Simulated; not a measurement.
# Hf2N: one candidate of a structure search

Where does this trial cell of Hf2N go when cell and atoms are let free?

Computed with an electronic-structure code (DFT PBE, scalar-relativistic, plane waves, PAW, unless a step's input says otherwise).

## 1. The starting structure

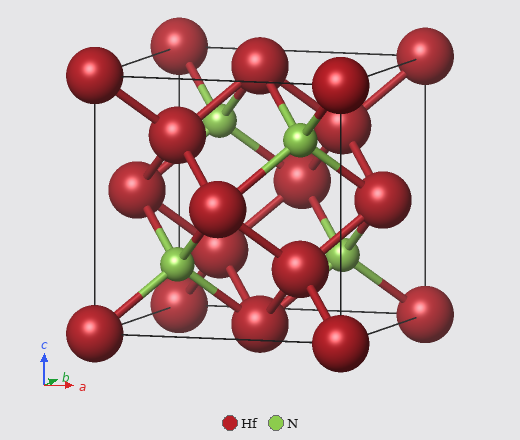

The starting structure, seen slightly off an axis (hafnium red, nitrogen green). Atoms on the faces are drawn again on the opposite ones. The cell drawn here is the conventional one.

As a file:

```xyz
3
Lattice="0.0000 3.0612 3.0612 3.0612 0.0000 3.0612 3.0612 3.0612 0.0000" Properties=species:S:1:pos:R:3 pbc="T T T"
Hf    1.5306    1.5306    1.5306
Hf    0.0000    0.0000    0.0000
N     4.5919    4.5919    4.5919
```

A structure generator made this guess: random cell by space group and Wyckoff sites (F-43m, No. 216). Lengths come from tabulated atomic sizes and are only a guess.

## 2. Probe: one point on a coarse mesh

Contents of input.yaml:

```yaml
crystal:
  lattice:
    - [0.0, 3.06124736, 3.06124736]
    - [3.06124736, 0.0, 3.06124736]
    - [3.06124736, 3.06124736, 0.0]
  atoms:
    - { symbol: Hf, position: [0.25, 0.25, 0.25] }
    - { symbol: Hf, position: [0.0, 0.0, 0.0] }
    - { symbol: "N", position: [0.75, 0.75, 0.75] }
basis:
  ecutwfc: 420
kpoints:
  mp_grid: { grid: [6, 6, 6] }
hamiltonian:
  xc: pbe
scf:
  occupations: { method: gaussian, width: 0.1 }
  lower_state_search: "off"
output:
  forces: true
  stress: true
  eigenvalues: true
```

Started as:

```console
$ dft run input.yaml --threads 1 --pin off --max-ram 2048MiB --backend cpu --events-out ev --progress --plain --runs-dir out
```

What it wrote, cut to the lines that bear on the results:

```text
[...]
SCF converged after 8 iterations
Free energy (F): -31820.540839 eV
[...]
E sigma→0 (E₀):  -31820.530120 eV
Entropy (-TS):   -0.021438 eV (-7.146 meV/atom)
Fermi energy:    16.025579 eV
[...]
--- Forces (eV/Å), atoms counted from 1 ---
  atom   1  Hf     0.00000000    -0.00000000    -0.00000000
  atom   2  Hf    -0.00000000     0.00000000     0.00000000
  atom   3  N      0.00000000     0.00000000     0.00000000
[...]
--- Stress (GPa, compression-positive) ---
        1.743972      -0.000000       0.000000
       -0.000000       1.743972      -0.000000
        0.000000      -0.000000       1.743972
  P = ⅓ Tr σ = 1.7440 GPa (17.440 kbar)
--- Band table (eV; the first three rows and the last of 16) ---
[...]
```

Wall time 4.4 s (1 thread of Arm Neoverse V1, shared host); peak memory 0.32 GiB.

Read-out: pressure 1.7 GPa, largest force 0.00 eV/Å, gap on this mesh none (metal). A guess like this is first relaxed loosely on the coarse mesh.

## 3. A loose first relaxation

Edit input.yaml of step 2 so:

```diff
@@ -22 +22,6 @@
   eigenvalues: true
+relax:
+  adjacent_minimum: "off"
+  f_tol: 0.04
+  max_steps: 70
+  cell: { stress_tol: 0.4 }
```

Started as:

```console
$ dft run input.yaml --threads 1 --pin off --max-ram 2048MiB --backend cpu --events-out ev --progress --plain --runs-dir out
```

What it wrote:

```text
Warning: RAYON_NUM_THREADS=1 ignored (pool sized by the plan → 1); use --threads N
Engine: dft, aarch64-unknown-linux-gnu
Pseudopotentials: kind: paw
Pseudopotential: Hf, paw, valence charge 26, recommended cutoff 420 eV (normal), Hf.paw
Pseudopotential: N, paw, valence charge 5, recommended cutoff 420 eV (normal), N.paw
Functional definition: PBE
  parameter kappa = 0.804
  parameter beta = 0.06672455060314922
  exchange = pbe_x(kappa = kappa, mu = beta*pi^2/3)
  correlation = pbe_c(beta = beta)
Crystal: 3 atoms, lattice volume = 57.375 Å³
Basis set: ecut = 420 eV, 1139 PW (Γ), exchange–correlation on 60×60×60 points (8 copies of the dense FFT grid, shifted against one another)
Bands: 35, of which v1, the nominal top of the filled ones, is band 29 counted from 1 (28 counted from 0)
Symmetry: 24 space group operations
Space group: F-43m (ITA 216), of the structure as read, at distance tolerance 3.9e-5 Å
k-points: 16 of 216 (time reversal used)
Non-local potential: Hf, projectors of the file, l = 0: 3, l = 1: 2, l = 2: 2, l = 3: 3
Non-local potential: N, projectors of the file, l = 0: 2, l = 1: 2, l = 2: 1
PAW form: soft (Blöchl's): semilocal exchange-correlation on the pseudo side does not see the compensation charge
PAW one-centre angular grid: Hf, 590 points (default); XC on 64 Gauss nodes
PAW one-centre angular grid: N, 110 points (default); XC on 64 Gauss nodes
Initial density: superposition of atomic densities (neutral atoms: chi_scale 0, normalization atom), corrected by the library's trained network
Initial wavefunctions: pseudopotential atomic-orbital guess
Functional: x = pbe(κ = 0.804, μ = 0.2195149727645171), c = pbe(β = 0.06672455060314922)
SCF iter   1: F=—  HF=-31820.544522 eV  |F-HF|=—  |Δ(HF+E_count)|=         —  Δρ=8.66e-3  dr2=2.63e-2  ethr=1.77e-3  ⟨swp⟩=5.4  Hψ=1844  notcnv=0
preconditioner: auto → LDOS  [insulator: Δε(μ)=0.128 eV  Ē_g=16.323 eV  σ=0.100 eV  W_gap=0.63  n_scr=14 (ndim 8)  ℏωp=35.7 eV  f_vac=0.039  D(μ)=4.08/eV (n_scr^D=58)  ε∞_Penn≈5.8  β→1.0]
SCF iter   2: F=—  HF=-31820.541501 eV  |F-HF|=—  |Δ(HF+E_count)|=   3.02e-3  Δρ=2.88e-3  dr2=6.57e-3  ethr=4.62e-5  ⟨swp⟩=2.2  Hψ=1104  notcnv=0
SCF iter   3: F=—  HF=-31820.541147 eV  |F-HF|=—  |Δ(HF+E_count)|=   3.55e-4  Δρ=1.16e-3  dr2=6.04e-4  ethr=1.15e-5  ⟨swp⟩=2.0  Hψ=939  notcnv=0  defer=1
SCF iter   4: F=—  HF=-31820.541028 eV  |F-HF|=—  |Δ(HF+E_count)|=   1.19e-4  Δρ=7.96e-4  dr2=5.94e-4  ethr=1.06e-6  ⟨swp⟩=2.8  Hψ=1053  notcnv=0
SCF iter   5: F=—  HF=-31820.540892 eV  |F-HF|=—  |Δ(HF+E_count)|=   1.36e-4  Δρ=4.71e-4  dr2=2.29e-4  ethr=1.04e-6  ⟨swp⟩=2.0  Hψ=841  notcnv=0  defer=1
SCF iter   6: F=—  HF=-31820.540835 eV  |F-HF|=—  |Δ(HF+E_count)|=   5.66e-5  Δρ=1.47e-4  dr2=2.09e-5  ethr=4.02e-7  ⟨swp⟩=3.0  Hψ=1002  notcnv=0  defer=1
SCF iter   7: F=—  HF=-31820.540841 eV  |F-HF|=—  |Δ(HF+E_count)|=   5.24e-6  Δρ=5.34e-5  dr2=2.55e-6  ethr=3.67e-8  ⟨swp⟩=2.2  Hψ=938  notcnv=0  defer=1
SCF iter   8: F=-31820.540839 eV  HF=-31820.540839 eV  |F-HF|=2.18e-8  |Δ(HF+E_count)|=   1.33e-6  Δρ=1.16e-5  dr2=5.57e-8  ethr=1.75e-10  ⟨swp⟩=9.1  Hψ=3498  notcnv=0
SCF 1 converged in 8 iterations: F = -31820.540839 eV  dr2 = 5.57e-8
relax step   1: F+E_penalty+E_count = -31820.54083925 eV  Δ(F+E_penalty+E_count) = +0.000e0 eV  max|allowed force component| = 2.405e-16 eV/Å  Δτ_max = 0.0000 Å  P = +1.744 GPa  Ω = 57.375 Å³  (8 SCF iters, dr2 threshold 1.00e-7 eV, accepted)
Crystal: 3 atoms, lattice volume = 59.462 Å³
Basis set: ecut = 420 eV, 1211 PW (Γ), exchange–correlation on 60×60×60 points (8 copies of the dense FFT grid, shifted against one another)
Initial density: handed on by an earlier stage of this run
Initial wavefunctions: those handed on with the density
iter 1 solved again at ethr=4.89e-5 eV; its pass at ethr=3.10e-3 eV (dr2=2.79e-2 eV) is discarded
SCF iter   1: F=—  HF=-31820.548323 eV  |F-HF|=—  |Δ(HF+E_count)|=         —  Δρ=5.13e-3  dr2=2.86e-2  ethr=4.89e-5  ⟨swp⟩=1.0  Hψ=2634  notcnv=0
preconditioner: auto → LDOS  [metal: Δε(μ)=0.085 eV  Ē_g=16.261 eV  σ=0.100 eV  W_gap=0.44  n_scr=14 (ndim 8)  ℏωp=35.1 eV  f_vac=0.043  D(μ)=4.78/eV (n_scr^D=58)  β→1.0]
SCF iter   2: F=—  HF=-31820.544631 eV  |F-HF|=—  |Δ(HF+E_count)|=   3.69e-3  Δρ=1.86e-3  dr2=2.14e-3  ethr=4.89e-5  ⟨swp⟩=2.1  Hψ=635  notcnv=0
SCF iter   3: F=—  HF=-31820.544474 eV  |F-HF|=—  |Δ(HF+E_count)|=   1.57e-4  Δρ=7.67e-4  dr2=2.09e-4  ethr=3.76e-6  ⟨swp⟩=2.1  Hψ=1018  notcnv=0
SCF iter   4: F=—  HF=-31820.544061 eV  |F-HF|=—  |Δ(HF+E_count)|=   4.14e-4  Δρ=2.85e-4  dr2=8.70e-5  ethr=3.66e-7  ⟨swp⟩=3.0  Hψ=1092  notcnv=0
SCF iter   5: F=—  HF=-31820.544060 eV  |F-HF|=—  |Δ(HF+E_count)|=   8.95e-7  Δρ=9.84e-5  dr2=1.09e-5  ethr=1.53e-7  ⟨swp⟩=2.0  Hψ=625  notcnv=0
SCF iter   6: F=—  HF=-31820.544059 eV  |F-HF|=—  |Δ(HF+E_count)|=   6.13e-7  Δρ=4.61e-5  dr2=1.86e-6  ethr=1.91e-8  ⟨swp⟩=2.9  Hψ=1001  notcnv=0
SCF iter   7: F=—  HF=-31820.544059 eV  |F-HF|=—  |Δ(HF+E_count)|=   8.78e-8  Δρ=3.65e-5  dr2=1.56e-6  ethr=3.27e-9  ⟨swp⟩=2.1  Hψ=929  notcnv=0
SCF iter   8: F=-31820.544059 eV  HF=-31820.544059 eV  |F-HF|=3.76e-8  |Δ(HF+E_count)|=   5.96e-7  Δρ=1.13e-5  dr2=1.02e-7  ethr=5.26e-10  ⟨swp⟩=3.9  Hψ=2513  notcnv=0
SCF 2 converged in 8 iterations: F = -31820.544059 eV  dr2 = 1.02e-7
relax step   2: F+E_penalty+E_count = -31820.54405878 eV  Δ(F+E_penalty+E_count) = -3.220e-3 eV  max|allowed force component| = 2.097e-16 eV/Å  Δτ_max = 0.0000 Å  P = -0.768 GPa  Ω = 59.462 Å³  energy of the carried Pulay correction = -2.745e-3 eV  (8 SCF iters, dr2 threshold 3.00e-7 eV, accepted)
Crystal: 3 atoms, lattice volume = 58.808 Å³
iter 1 solved again at ethr=4.79e-6 eV; its pass at ethr=3.10e-3 eV (dr2=2.73e-3 eV) is discarded
SCF iter   1: F=—  HF=-31820.546918 eV  |F-HF|=—  |Δ(HF+E_count)|=         —  Δρ=1.57e-3  dr2=2.66e-3  ethr=4.79e-6  ⟨swp⟩=2.0  Hψ=2543  notcnv=0
preconditioner: auto → LDOS  [insulator: Δε(μ)=0.099 eV  Ē_g=16.278 eV  σ=0.100 eV  W_gap=0.51  n_scr=14 (ndim 8)  ℏωp=35.3 eV  f_vac=0.038  D(μ)=4.34/eV (n_scr^D=58)  ε∞_Penn≈5.7  β→1.0]
SCF iter   2: F=—  HF=-31820.546572 eV  |F-HF|=—  |Δ(HF+E_count)|=   3.46e-4  Δρ=6.30e-4  dr2=2.68e-4  ethr=4.67e-6  ⟨swp⟩=2.0  Hψ=614  notcnv=0
SCF iter   3: F=—  HF=-31820.546540 eV  |F-HF|=—  |Δ(HF+E_count)|=   3.19e-5  Δρ=1.37e-4  dr2=7.62e-6  ethr=4.69e-7  ⟨swp⟩=2.0  Hψ=889  notcnv=0
SCF iter   4: F=—  HF=-31820.546533 eV  |F-HF|=—  |Δ(HF+E_count)|=   7.40e-6  Δρ=9.39e-5  dr2=8.33e-6  ethr=1.34e-8  ⟨swp⟩=3.0  Hψ=1128  notcnv=0
SCF iter   5: F=—  HF=-31820.546530 eV  |F-HF|=—  |Δ(HF+E_count)|=   3.00e-6  Δρ=3.11e-5  dr2=1.07e-6  ethr=1.34e-8  ⟨swp⟩=2.0  Hψ=889  notcnv=0
SCF iter   6: F=-31820.546529 eV  HF=-31820.546530 eV  |F-HF|=1.42e-7  |Δ(HF+E_count)|=   1.51e-7  Δρ=1.22e-5  dr2=1.59e-7  ethr=5.26e-10  ⟨swp⟩=5.9  Hψ=2490  notcnv=0
SCF 3 converged in 6 iterations: F = -31820.546529 eV  dr2 = 1.59e-7
relax step   3: F+E_penalty+E_count = -31820.54652948 eV  Δ(F+E_penalty+E_count) = -2.471e-3 eV  max|allowed force component| = 1.542e-16 eV/Å  Δτ_max = 0.0000 Å  P = -0.020 GPa  Ω = 58.808 Å³  energy of the carried Pulay correction = -1.895e-3 eV  (6 SCF iters, dr2 threshold 3.00e-7 eV, accepted)
Initial wavefunctions: pseudopotential atomic-orbital guess (no wavefunctions were taken with the density)
iter 1 solved again at ethr=3.22e-8 eV; its pass at ethr=3.10e-3 eV (dr2=1.84e-5 eV) is discarded
SCF iter   1: F=—  HF=-31820.548679 eV  |F-HF|=—  |Δ(HF+E_count)|=         —  Δρ=9.73e-5  dr2=1.49e-6  ethr=3.22e-8  ⟨swp⟩=4.4  Hψ=3909  notcnv=0
preconditioner: auto → LDOS  [insulator: Δε(μ)=0.098 eV  Ē_g=16.278 eV  σ=0.100 eV  W_gap=0.50  n_scr=14 (ndim 8)  ℏωp=35.3 eV  f_vac=0.039  D(μ)=4.41/eV (n_scr^D=58)  ε∞_Penn≈5.7  β→1.0]
SCF iter   2: F=—  HF=-31820.548682 eV  |F-HF|=—  |Δ(HF+E_count)|=   3.58e-6  Δρ=5.04e-5  dr2=1.72e-6  ethr=2.62e-9  ⟨swp⟩=2.2  Hψ=1023  notcnv=0
SCF iter   3: F=—  HF=-31820.548682 eV  |F-HF|=—  |Δ(HF+E_count)|=   5.87e-7  Δρ=1.41e-5  dr2=1.01e-7  ethr=2.62e-9  ⟨swp⟩=2.0  Hψ=1017  notcnv=0
SCF iter   4: F=—  HF=-31820.548682 eV  |F-HF|=—  |Δ(HF+E_count)|=   9.07e-8  Δρ=4.92e-6  dr2=2.26e-8  ethr=1.78e-10  ⟨swp⟩=2.0  Hψ=1018  notcnv=0
SCF iter   5: F=—  HF=-31820.548682 eV  |F-HF|=—  |Δ(HF+E_count)|=   5.37e-9  Δρ=2.75e-6  dr2=8.30e-9  ethr=3.96e-11  ⟨swp⟩=2.0  Hψ=871  notcnv=0
SCF iter   6: F=-31820.548682 eV  HF=-31820.548682 eV  |F-HF|=4.66e-10  |Δ(HF+E_count)|=   1.26e-9  Δρ=6.60e-7  dr2=4.99e-10  ethr=3.37e-12  ⟨swp⟩=4.6  Hψ=2588  notcnv=0
SCF 4 converged in 6 iterations: F = -31820.548682 eV  dr2 = 4.99e-10
relax step   4: F+E_penalty+E_count = -31820.54868166 eV  Δ(F+E_penalty+E_count) = -2.152e-3 eV  max|allowed force component| = 2.159e-16 eV/Å  Δτ_max = 0.0000 Å  P = +0.024 GPa  Ω = 58.808 Å³  stress off target by 2.38e-2 GPa  SCF on the basis re-selected at this cell (its energy is not comparable with the rows above)  (6 SCF iters)
basis re-selected at this cell: Δ(F+E_penalty+E_count) = -2.152e-3 eV, ΔP = +0.044 GPa vs the last step (what re-selecting the basis moved, of the pressure what is left beyond the Pulay correction that the steps carried, after the strain that the cell walked since its last selection, with what the two solves' SCF thresholds leave and, on support functions, any second-order correction that the steps lacked; it is no measure of the basis error at this ecutwfc). This SCF's stress stands 2.38e-2 GPa from its target on what of the cell is left free (relax.cell.stress_tol is 4.00e-1 GPa) and its largest allowed force component is 2.16e-16 eV/Å (relax.f_tol is 4.00e-2 eV/Å): within both
SCF converged after 6 iterations
Free energy (F): -31820.548682 eV
Harris-Foulkes:  -31820.548682 eV  (|F-HF|=4.66e-10)
Internal energy: -31820.526638 eV  (E = F + TS)
E sigma→0 (E₀):  -31820.537660 eV
Entropy (-TS):   -0.022044 eV (-7.348 meV/atom)
Fermi energy:    15.566555 eV
--- Per-component energies (eV) ---
  E_band       = -112.154834
  E_kinetic    = 980.021845
  E_local      = -12164.495204  (includes V_loc(G=0)·N_el)
  E_nonlocal   = -2441.700906
  E_hartree    = 5650.383066
  E_xc         = -659.620565
  E_vxc        = -607.766799  (∫ρ·V_xc dr)
  E_paw        = -13983.422235  (= ΣΔE_a)
  E_vpaw       = 2821.019170  (= ΣTr[D̂ρ^β])
  E_aug_tail   = 0.000077  (compensation charges beyond the density's cutoff)
  E_ewald      = -9201.692717
  E_smearing   = -0.022044  (= −TS)
  E_closure    = -0.000000  (closes the sum)
  Σ components = -31820.548682   (vs F -31820.548682, Δ=0.00e0)
--- Forces (eV/Å), atoms counted from 1 ---
  atom   1  Hf     0.00000000     0.00000000     0.00000000
  atom   2  Hf    -0.00000000     0.00000000     0.00000000
  atom   3  N      0.00000000    -0.00000000    -0.00000000
  max |Σ_I F_I| component: 1.79e-17 eV/Å
--- Stress (GPa, compression-positive) ---
        0.023776       0.000000       0.000000
        0.000000       0.023776       0.000000
        0.000000      -0.000000       0.023776
  P = ⅓ Tr σ = 0.0238 GPa (0.238 kbar)
--- Band table (eV; the first three rows and the last of 16) ---
  k-point 0: bands = ["-46.5685", "-46.1190", "-15.5945", "-15.5945", "-15.5945", "-14.6231", "-14.6231", "-14.6231", "2.0163", "3.4996", "3.5120", "3.5120", "3.5120", "3.5136", "3.5136", "3.5136", "3.8284", "3.8284", "3.8284", "3.8436", "3.8436", "3.8436", "3.8706", "12.4255", "12.6457", "12.6457", "12.6457", "14.6288", "14.6288", "16.2280", "16.2280", "16.2280", "19.4885", "19.4885", "19.4885"]
  k-point 1: bands = ["-46.5578", "-46.1303", "-15.6219", "-15.6219", "-15.5940", "-14.6298", "-14.5934", "-14.5934", "2.1079", "3.5019", "3.5082", "3.5082", "3.5138", "3.5142", "3.5179", "3.5179", "3.8283", "3.8283", "3.8288", "3.8404", "3.8404", "3.8435", "3.8665", "11.4387", "12.4443", "12.4443", "14.1457", "15.1068", "15.1068", "15.7097", "16.2022", "16.2022", "19.2945", "19.4853", "19.4853"]
  k-point 2: bands = ["-46.5343", "-46.1547", "-15.6724", "-15.6724", "-15.5963", "-14.6393", "-14.5382", "-14.5382", "2.2781", "3.5080", "3.5080", "3.5090", "3.5143", "3.5189", "3.5189", "3.5198", "3.8268", "3.8281", "3.8281", "3.8338", "3.8338", "3.8432", "3.8593", "10.9202", "12.2251", "12.2251", "15.1859", "15.4440", "15.4440", "15.9163", "16.7385", "16.7385", "18.2199", "19.4592", "19.4592"]
  k-point 15: bands = ["-46.5024", "-46.1877", "-15.8046", "-15.8038", "-15.2672", "-14.9782", "-14.4040", "-14.4009", "2.3834", "3.5027", "3.5085", "3.5095", "3.5132", "3.5158", "3.5190", "3.5282", "3.8229", "3.8271", "3.8306", "3.8315", "3.8341", "3.8351", "3.8394", "11.6477", "12.2356", "12.5985", "14.4641", "14.8750", "15.4077", "15.9022", "17.1445", "17.3014", "18.1812", "18.3842", "20.6625"]
--- Relaxed structure (3 steps of the walk, 3 accepted, 1 SCFs on fresh bases) ---
  F+E_penalty+E_count = -31820.54868166 eV   max|allowed force component| = 2.159e-16 eV/Å   (the final SCF, on the basis selected at the relaxed cell)
  cell:  # Å, volume = 58.8078 Å³
    - [-3.439376122204524e-33, 3.0865151345775588, 3.0865151345775588]
    - [3.0865151345775588, -6.496599341941879e-33, 3.0865151345775588]
    - [3.0865151345775588, 3.0865151345775588, -5.604909236185149e-33]
  atoms:
    - { symbol: Hf, position: [0.25, 0.25, 0.25] }
    - { symbol: Hf, position: [1.9843884921868603e-33, -1.685550595080781e-33, -2.029825833267317e-33] }
    - { symbol: N, position: [0.7500000000000001, 0.7500000000000001, 0.7500000000000001] }
```

It took 17 s on 1 thread of Arm Neoverse V1, shared host; peak memory 0.34 GiB.

Step by step:

```
step  energy from step 1 (eV/cell)  largest force component (eV/Å)  pressure (GPa)  volume (Å³)
   1                        0.0000                          0.0000            1.74        57.38
   2                       -0.0032                          0.0000           -0.77        59.46
   3                       -0.0057                          0.0000           -0.02        58.81
   4                       -0.0078                          0.0000            0.02        58.81
```

Step 1 is the start. Step 4 repeats the geometry before it on a plane-wave basis chosen anew for that cell, so its energy need not be comparable with the rows above.

Lengths and angles in the start's conventional setting:

|  | before | after | change |
| --- | --- | --- | --- |
| a (Å) | 6.122 | 6.173 | +0.8 % |
| b (Å) | 6.122 | 6.173 | +0.8 % |
| c (Å) | 6.122 | 6.173 | +0.8 % |
| volume (Å³/atom) | 19.13 | 19.60 | +2.5 % |
| shortest distance (Å) | 2.651 | 2.673 | +0.8 % |
| space group (0.01 Å) | F-43m | F-43m | same |

Forces and stress were held to the start's 24 operations: a distortion of lower symmetry was not tested.

(Continued in part 2 of 2.)
